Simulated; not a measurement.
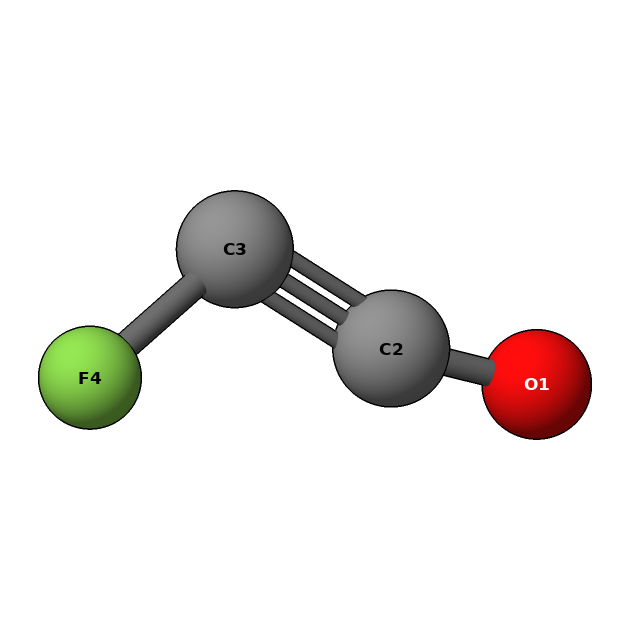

The questions are on Mulliken charges. Charge 0, doublet. Geometry: relaxed with PBE0-D4/def2-TZVP with one coordinate held away from its value at the minimum. Method: UKS B3LYP-D4/def2-TZVPP.

Which atom carries the highest charge (most positive or least negative)?

C2 (0.30 e).

And the lowest?

F4 (−0.21 e).

Give the Mulliken charges atom by atom.

```tsv
atom	value (e)
O1	−0.05
C2	0.30
C3	−0.04
F4	−0.21
```

Mulliken values depend strongly on the basis set and can even reverse the polarity of a bond.

Timing: the run behind this (4 atoms in its input) took 3.5 s of wall time on 2 threads (processor not recorded). The program was a development build.
